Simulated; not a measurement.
# Liquid Al2O3 at 2400 K (210 atoms): cost and accuracy of settings, part 2 of 3

Aim: see how far forces, energy, pressure and gap of liquid Al2O3 at 2400 K (210 atoms) move when the settings change, and what each change costs. A setting counts as converged where the r.m.s. difference of forces stays under 1 % of the r.m.s. force.

Kohn-Sham DFT, PBE, PAW (set soft_2), plane waves.

The cell: 84 Al and 126 O. The network of bonds at the start is that of the classical potential that made the cell. Only the Γ point is sampled, in a cell whose shortest periodic width is 13 Å.

So far. Step 3 (Support functions low): Forces differ from the reference by 0.97 meV/Å r.m.s., 0.038 % of their size, well within a tolerance of 1 %; the energy by -4.7 meV/atom and the pressure by +0.022 GPa. It took 38 s and 13 cycles; the reference's time can't be set against it, since the two runs asked for unlike analyses. The two runs also began from different starting densities, which bears on cycles and time.

**5. Functional r2SCAN (500 eV)**

The meta-GGA r2SCAN uses the kinetic energy density as well as the density and its gradient. Besides, the cutoff goes from 420 to 500 eV.

This step: Kohn-Sham DFT, r2SCAN, PAW (set soft_2), plane waves.

Input file input.yaml:

```yaml
crystal:
  lattice:
    - [13.4504, 0.0, 0.0]
    - [0.0, 13.4504, 0.0]
    - [0.0, 0.0, 13.4504]
  atoms:
    [... the 210 atom lines of step 2 ...]
kpoints:
  mp_grid: { grid: [1, 1, 1] }
hamiltonian:
  xc: r2scan
scf:
  occupations: { method: fermi_dirac, width: 0.05 }
output:
  forces: true
  stress: true
  populations: true
  dos:
    method: { smearing: { sigma: 0.1 } }
    de: 0.1
    projected: { site_lists: { Al: [Al], O: [O] } }
  eigenvalues: true
```

On the command line:

```
dft run input.yaml --threads 16 --pin off --max-ram 31232MiB --backend cpu --events-out ev --progress --plain --runs-dir out
```

Numbers of over 12 decimals in the logs are rounded to 6 here.

Output:

```text
[...]
Crystal: 210 atoms, lattice volume = 2433.356 Å³
Basis set: ecut = 500 eV, 61805 PW (Γ), exchange–correlation on 400×400×400 points (64 copies of the dense FFT grid, shifted against one another)
Bands: 714, of which v1, the nominal top of the filled ones, is band 504 counted from 1 (503 counted from 0)
Symmetry: 1 space group operations
[...]
k-points: 1
[...]
SCF iter   1: F=—  HF=-117250.485559 eV  |F-HF|=—  |Δ(HF+E_count)|=         —  Δρ=9.10e-3  dr2=2.74e0  dr2_τ=1.34e1  ethr=1.77e-3  ⟨swp⟩=6.0  Hψ=3215  notcnv=0  defer=77
[...]
SCF iter   9: F=—  HF=-117256.757807 eV  |F-HF|=—  |Δ(HF+E_count)|=   1.48e-6  Δρ=6.14e-6  dr2=9.32e-7  dr2_τ=1.00e-7  ethr=6.24e-10  ⟨swp⟩=2.0  Hψ=931  notcnv=0  defer=203
SCF iter  10: F=-117256.757807 eV  HF=-117256.757807 eV  |F-HF|=2.04e-8  |Δ(HF+E_count)|=   3.84e-8  Δρ=1.92e-6  dr2=8.78e-8  dr2_τ=9.37e-9  ethr=9.92e-12  ⟨swp⟩=16.0  Hψ=4224  notcnv=0
SCF 1 converged in 10 iterations: F = -117256.757807 eV  dr2 = 8.78e-8
[...]
SCF converged after 10 iterations
Free energy (F): -117256.757807 eV
[...]
Internal energy: -117256.757807 eV  (E = F + TS)
E sigma→0 (E₀):  -117256.757807 eV
Entropy (-TS):   -0.000000 eV (-0.000 meV/atom)
Fermi energy:    6.453279 eV
[...]
Σ components = -117256.757807   (vs F -117256.757807, Δ=0.00e0)
--- Forces (eV/Å), atoms counted from 1 ---
  atom   1  Al    -8.32652965     3.20023203    -7.16912547
  atom   2  Al     0.61844089     1.13474044     3.76838631
  atom   3  Al     0.72313398    -2.54491843     4.06987601
  atom   4  Al    -6.12423589     2.68252963    -0.26021706
[...]
atom 210  O      0.13604330    -1.38566378    -0.20072871
  max |Σ_I F_I| component: 6.01e-4 eV/Å
--- Stress (GPa, compression-positive) ---
        3.991761      -1.916165       0.447419
       -1.916172       0.011068      -1.364594
        0.447433      -1.364624      -0.502048
  P = ⅓ Tr σ = 1.1669 GPa (11.669 kbar)
--- Band table (eV) ---
[...]
--- Löwdin populations: 210 sites ---
  site symbol       q [e]
     0     Al      1.6019
     1     Al      1.6305
     2     Al      1.6441
[...]
209      O      6.8312
  spilling = 0.009140 (of n_electrons = 1008.000000)
```

Wall time 20 s (16 threads of AMD EPYC 9R45, shared host); peak memory 8.1 GiB; 4.7 min of CPU time.

Forces differ from the reference by 126 meV/Å r.m.s., 4.9 % of their size; the pressure by -5.0 GPa and the gap by +0.55 eV. It took 20 s and 10 cycles; the reference's time can't be set against it, since the two runs asked for unlike analyses.

**6. Functional r2SCAN (500 eV)**

The meta-GGA r2SCAN uses the kinetic energy density as well as the density and its gradient. Besides, the cutoff goes from 420 to 500 eV.

input.yaml: that of step 5 with these lines changed.

```diff
@@ -18,3 +18,3 @@
   dos:
-    method: { smearing: { sigma: 0.1 } }
+    method: { smearing: { sigma: 0.15 } }
     de: 0.1
```

Output:

```text
[...]
Crystal: 210 atoms, lattice volume = 2433.356 Å³
Basis set: ecut = 500 eV, 61805 PW (Γ), exchange–correlation on 400×400×400 points (64 copies of the dense FFT grid, shifted against one another)
Bands: 714, of which v1, the nominal top of the filled ones, is band 504 counted from 1 (503 counted from 0)
Symmetry: 1 space group operations
[...]
k-points: 1
[...]
SCF iter   1: F=—  HF=-117250.485559 eV  |F-HF|=—  |Δ(HF+E_count)|=         —  Δρ=9.10e-3  dr2=2.74e0  dr2_τ=1.34e1  ethr=1.77e-3  ⟨swp⟩=6.0  Hψ=3215  notcnv=0  defer=77
[...]
SCF iter   9: F=—  HF=-117256.757807 eV  |F-HF|=—  |Δ(HF+E_count)|=   1.48e-6  Δρ=6.14e-6  dr2=9.32e-7  dr2_τ=1.00e-7  ethr=6.24e-10  ⟨swp⟩=2.0  Hψ=931  notcnv=0  defer=203
SCF iter  10: F=-117256.757807 eV  HF=-117256.757807 eV  |F-HF|=2.04e-8  |Δ(HF+E_count)|=   3.84e-8  Δρ=1.92e-6  dr2=8.78e-8  dr2_τ=9.37e-9  ethr=9.92e-12  ⟨swp⟩=16.0  Hψ=4224  notcnv=0
SCF 1 converged in 10 iterations: F = -117256.757807 eV  dr2 = 8.78e-8
[...]
SCF converged after 10 iterations
Free energy (F): -117256.757807 eV
[...]
Internal energy: -117256.757807 eV  (E = F + TS)
E sigma→0 (E₀):  -117256.757807 eV
Entropy (-TS):   -0.000000 eV (-0.000 meV/atom)
Fermi energy:    6.453279 eV
[...]
Σ components = -117256.757807   (vs F -117256.757807, Δ=0.00e0)
--- Forces (eV/Å), atoms counted from 1 ---
  atom   1  Al    -8.32652965     3.20023203    -7.16912547
  atom   2  Al     0.61844089     1.13474044     3.76838631
  atom   3  Al     0.72313398    -2.54491843     4.06987601
  atom   4  Al    -6.12423589     2.68252963    -0.26021706
[...]
atom 210  O      0.13604330    -1.38566378    -0.20072871
  max |Σ_I F_I| component: 6.01e-4 eV/Å
--- Stress (GPa, compression-positive) ---
        3.991761      -1.916165       0.447419
       -1.916172       0.011068      -1.364594
        0.447433      -1.364624      -0.502048
  P = ⅓ Tr σ = 1.1669 GPa (11.669 kbar)
--- Band table (eV) ---
[...]
--- Löwdin populations: 210 sites ---
  site symbol       q [e]
     0     Al      1.6019
     1     Al      1.6305
     2     Al      1.6441
[...]
209      O      6.8312
  spilling = 0.009140 (of n_electrons = 1008.000000)
```

Run time: 20 s. Hardware: 16 threads; peak memory 8.1 GiB; 4.6 min of CPU time.

Forces differ from the reference by 126 meV/Å r.m.s., 4.9 % of their size; the pressure by -5.0 GPa and the gap by +0.55 eV. It took 20 s and 10 cycles; the reference's time can't be set against it, since the two runs asked for unlike analyses.

**7. What each setting buys**

Differences are against the plane-wave reference (Kohn-Sham DFT, PBE, PAW (set soft_2), plane waves), whose r.m.s. force component is 2.55 eV/Å. Energies are set beside the reference only for runs with its functional, potentials and electron count. Times are for 16 threads of AMD EPYC 9R45, shared host. The reference's time includes grids, which some other runs skip.

| run | Δ force, r.m.s. (meV/Å) | share of r.m.s. force (%) | Δ energy (meV/atom) | Δ pressure (GPa) | Δ gap (eV) | cycles | time | host memory (GiB) |
| --- | --- | --- | --- | --- | --- | --- | --- | --- |
| reference | - | - | - | - | - | 11 | 13 s | 4.3 |
| support functions low | 0.971 | 0.038 | -4.67 | 0.0216 | 7.0e-4 | 13 | 38 s | 4.9 |
| norm-conserving potentials (1240 eV) | 23.3 | 0.911 | - | -0.0837 | -0.0057 | 15 | 48 s | 17 |
| functional r2SCAN (500 eV) | 126 | 4.93 | - | -5.04 | 0.545 | 10 | 20 s | 8.1 |
| functional r2SCAN (500 eV) | 126 | 4.93 | - | -5.04 | 0.545 | 10 | 20 s | 8.1 |

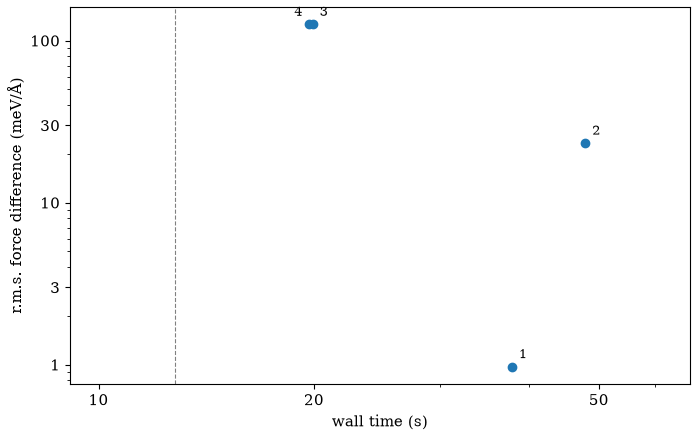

Force difference from the reference against wall time; the dashed line marks the reference's time. Points: 1 support functions low; 2 norm-conserving potentials (1240 eV); 3 functional r2SCAN (500 eV); 4 functional r2SCAN (500 eV).

**8. What the reference run shows**

With the settings judged, the reference run is read for its physics.

Neighbours are counted within 2.43 Å (O-Al).

Length of the force by element and coordination:

| element | coordination | atoms | mean length of the force (eV/Å) | spread | least | most |
| --- | --- | --- | --- | --- | --- | --- |
| Al | all | 84 | 4.59 | 2.21 | 0.886 | 11.4 |
| Al | 3 | 7 | 5.73 | 1.23 | 4.29 | 7.61 |
| Al | 4 | 58 | 4.76 | 2.29 | 0.886 | 11.4 |
| Al | 5 | 16 | 3.57 | 1.71 | 1.29 | 6.72 |
| Al | 6 | 3 | 4.16 | 2.68 | 2.22 | 7.95 |
| O | all | 126 | 3.35 | 2.02 | 0.354 | 11.7 |
| O | 2 | 33 | 3.52 | 2.25 | 0.634 | 9.68 |
| O | 3 | 87 | 3.18 | 1.87 | 0.354 | 11.7 |
| O | 4 | 6 | 4.82 | 2.06 | 1.08 | 8.09 |

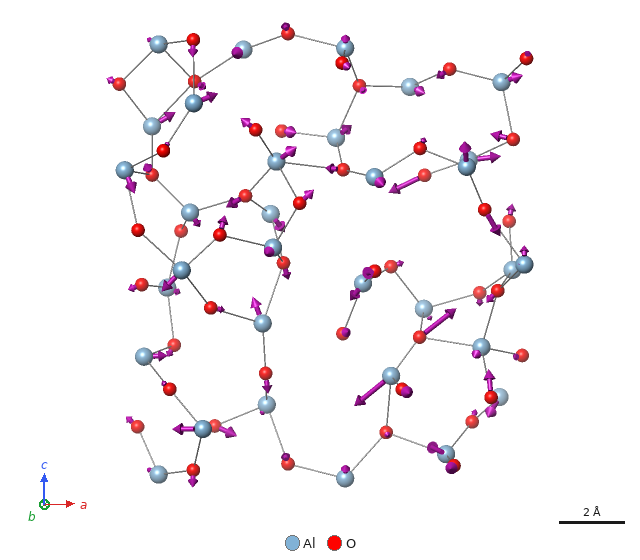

Forces as arrows; the longest in the cell is 11.7 eV/Å. Drawn is a slice 4 Å thick, seen along the normal of the ac plane.

Intrinsic-atomic-orbital charges by element and coordination:

| element | coordination | atoms | mean charge (e) | spread | least | most |
| --- | --- | --- | --- | --- | --- | --- |
| Al | all | 84 | 1.34 | 0.0378 | 1.25 | 1.44 |
| Al | 3 | 7 | 1.35 | 0.0356 | 1.31 | 1.42 |
| Al | 4 | 58 | 1.34 | 0.0368 | 1.25 | 1.44 |
| Al | 5 | 16 | 1.31 | 0.0262 | 1.25 | 1.35 |
| Al | 6 | 3 | 1.29 | 0.0094 | 1.28 | 1.30 |
| O | all | 126 | -0.890 | 0.0335 | -0.982 | -0.807 |
| O | 2 | 33 | -0.906 | 0.0354 | -0.982 | -0.837 |
| O | 3 | 87 | -0.885 | 0.0299 | -0.948 | -0.831 |
| O | 4 | 6 | -0.880 | 0.0435 | -0.946 | -0.807 |

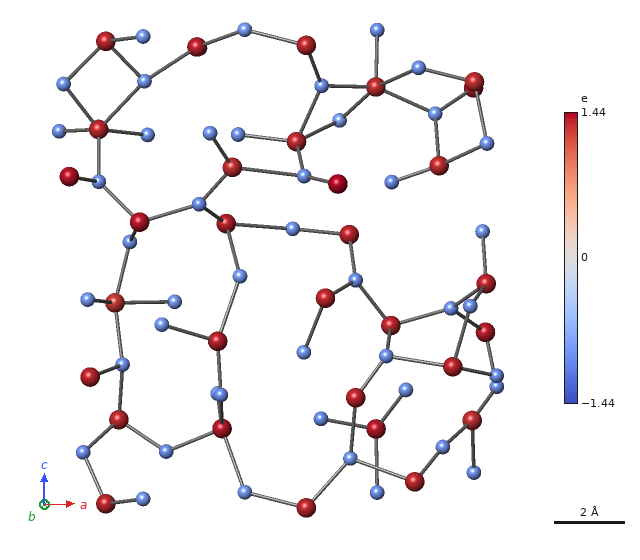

Atoms coloured by intrinsic-atomic-orbital charge. Drawn is a slice 4 Å thick, seen along the normal of the ac plane.

Density of states as counts of states in windows of 1 eV (from the Fermi level), total and the larger projections:

| from (eV) | to (eV) | total | O p | Al p | Al s |
| --- | --- | --- | --- | --- | --- |
| -14 | -11 | 0.0 | 0.0 | 0.0 | 0.0 |
| -11 | -10 | 0.1 | 0.1 | 0.0 | 0.0 |
| -10 | -9 | 12.2 | 9.1 | 0.9 | 1.8 |
| -9 | -8 | 45.4 | 34.3 | 3.9 | 6.0 |
| -8 | -7 | 73.2 | 56.3 | 7.5 | 7.2 |
| -7 | -6 | 97.1 | 77.2 | 12.0 | 5.1 |
| -6 | -5 | 119.4 | 100.4 | 12.7 | 3.0 |
| -5 | -4 | 127.9 | 112.9 | 9.8 | 1.9 |
| -4 | -3 | 119.3 | 109.1 | 6.0 | 1.1 |
| -3 | -2 | 107.9 | 101.1 | 3.6 | 0.6 |
| -2 | -1 | 50.0 | 47.3 | 1.5 | 0.2 |
| -1 | 0 | 3.6 | 3.4 | 0.1 | 0.0 |
| 0 | 1 | 2.0 | 0.2 | 0.2 | 1.1 |
| 1 | 2 | 9.0 | 2.2 | 2.4 | 2.8 |
| 2 | 3 | 21.0 | 4.6 | 6.4 | 6.3 |
| 3 | 4 | 35.0 | 6.4 | 14.0 | 8.9 |
| 4 | 5 | 55.2 | 8.8 | 26.5 | 11.3 |

Between -23 and -14 eV lie 252 more states.

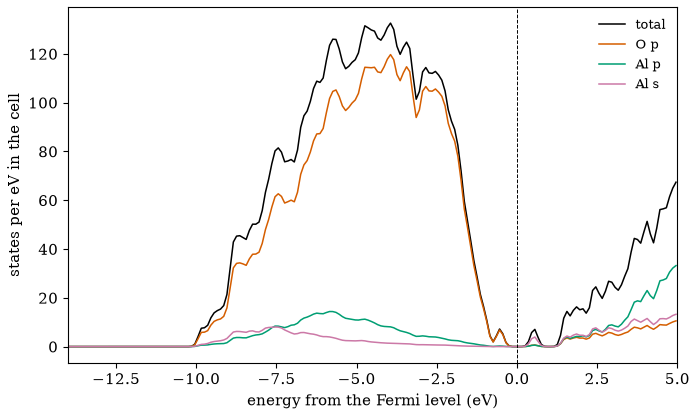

Total and projected density of states, with the broadening of the input.

The levels nearest the highest filled one (over half full), pooled over k-points and spins:

| level less the highest filled one (eV) | occupation |
| --- | --- |
| -0.801 | 2 |
| -0.714 | 2 |
| -0.692 | 2 |
| -0.546 | 2 |
| -0.443 | 2 |
| 0 | 2 |
| 1.06 | 0 |
| 2.03 | 0 |
| 2.09 | 0 |
| 2.34 | 0 |
| 2.35 | 0 |
| 2.56 | 0 |

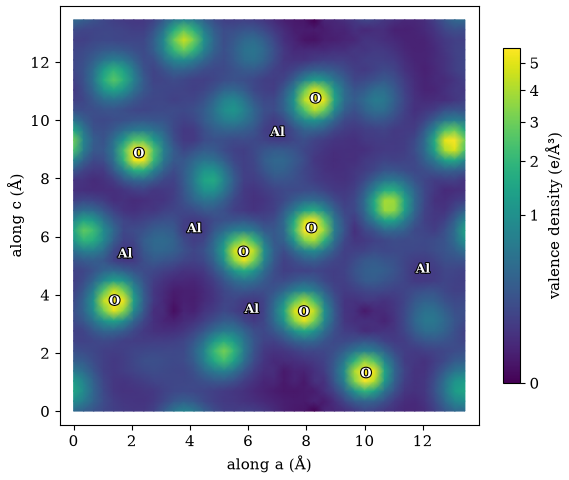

Valence density in the ac plane at fractional y = 0.108, with atoms of Al and O within 0.2 Å of it. It is the smooth field of the valence electrons, not physical close to the nuclei. The map starts off the cell's origin, so that atoms lie inside it. The colour scale is stretched toward low values.

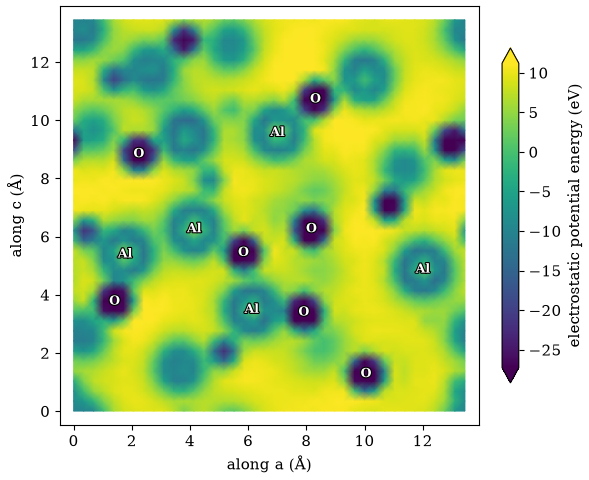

Electrostatic potential energy in the ac plane at fractional y = 0.108, with atoms of Al and O within 0.2 Å of it. With pseudopotentials it is smooth inside the atoms' cores, unlike the true potential. The map starts off the cell's origin, so that atoms lie inside it.

Mean intrinsic-atomic-orbital charges: Al +1.34, O -0.89 e. The largest share in the top eV of filled states is O p (96 % of the projected weight), and in the lowest eV of empty states Al s (44 % of the projected weight).

(Continued in part 3 of 3.)

[Logs are printed without paths, hosts, clocks, repeated set-up lines and the standing remarks that a program may print on its own settings, such as how far it seeks lower states.]

[Hosts, paths, dates, database ids (printed as entryN), source tags and the programs' standing remarks are cut or masked in the printed files.]
